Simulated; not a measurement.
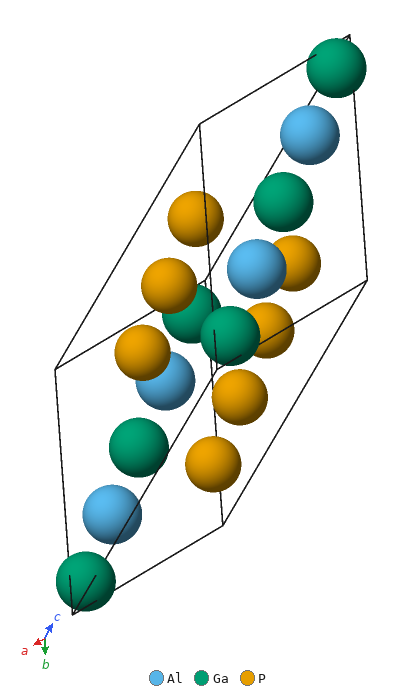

The figure gives a spheres-only picture of the atoms, viewed slightly off an axis. The simulation cell is outlined; an atom on or near a face, edge or corner is repeated at each equivalent position.

Input deck:
```yaml
crystal:
  lattice:
    - [-1.9470194178, 1.9470194178, 13.7670423679]
    - [1.9470194178, -1.9470194178, 13.7670423679]
    - [1.9470194178, 1.9470194178, -13.7670423679]
  atoms:
    - { symbol: Al, position: [0.7000018663, 0.7000018663, 0.0] }
    - { symbol: Al, position: [0.2999981337, 0.2999981337, 0.0] }
    - { symbol: Ga, position: [0.9000145246, 0.9000145246, 0.0] }
    - { symbol: Ga, position: [0.5, 0.5, 0.0] }
    - { symbol: Ga, position: [0.0999854754, 0.0999854754, 0.0] }
    - { symbol: P, position: [0.5499797375, 0.0499797375, 0.5] }
    - { symbol: P, position: [0.1502070171, 0.6502070171, 0.5] }
    - { symbol: P, position: [0.75, 0.25, 0.5] }
    - { symbol: P, position: [0.3497929829, 0.8497929829, 0.5] }
    - { symbol: P, position: [0.9500202625, 0.4500202625, 0.5] }
basis:
  ecutwfc: 420
kpoints:
  mp_grid: { grid: [10, 10, 10] }
  band_path:
    path:
      - [[0.0, 0.0, 0.0], [0.0, 0.0, 0.5], [0.25, 0.25, 0.25], [0.0, 0.5, 0.0], [0.0, 0.0, 0.0], [0.5, 0.5, -0.5], [0.25500034, 0.74499966, -0.25500034]]
      - [[-0.25500034, 0.25500034, 0.25500034], [0.0, 0.0, 0.0]]
      - [[0.0, 0.0, 0.5], [-0.01000067, 0.01000067, 0.5]]
      - [[0.5, 0.5, -0.01000067], [0.5, 0.5, -0.5]]
    npoints: 14
hamiltonian:
  xc: pbe
scf:
  occupations: { method: gaussian, width: 0.02 }
  n_extra_bands: 25
output:
  forces: true
  stress: true
  eigenvalues: true
  populations: true
  dos: { projected: true, de: 0.02, nscf_kmesh: { grid: [15, 15, 15] } }
  bader: true
  write_density: true
  write_potential: true
  elf: true
  volumetric_format: npy
```
Run as:
```sh
dft run input.yaml --threads 4 --pin off --max-ram 8192MiB --backend cpu --events-out ev --progress --plain --runs-dir out
```

Level of theory and settings: unnamed code, DFT PBE, scalar-relativistic, plane waves, PAW, a cutoff energy of 420 eV, k-point mesh 10×10×10, Gaussian smearing of 0.02 eV, no spin polarisation.

> List the Bader charges.

Al +2.09 e; Ga +0.84 e; P -2.08 to -0.84 e.

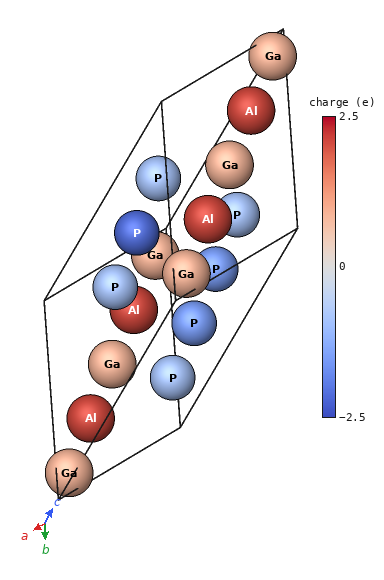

The atoms coloured by those charges.

Its origin is a structure type filled with these elements by a generator (whether the compound takes this form wasn't checked). Earlier steps of the study, as a rule a relaxation of our own, may have changed the cell and positions, so they can lie some per cent off the listed ones. It went into a calculation with the program.

Cost: the PBE single point behind this (10 atoms in its input) took 92 s (wall time) on 4 threads of Intel Xeon 6975P-C (Granite Rapids), with a peak memory of 2.3 GiB. The host was shared with other jobs. The program was a development build.
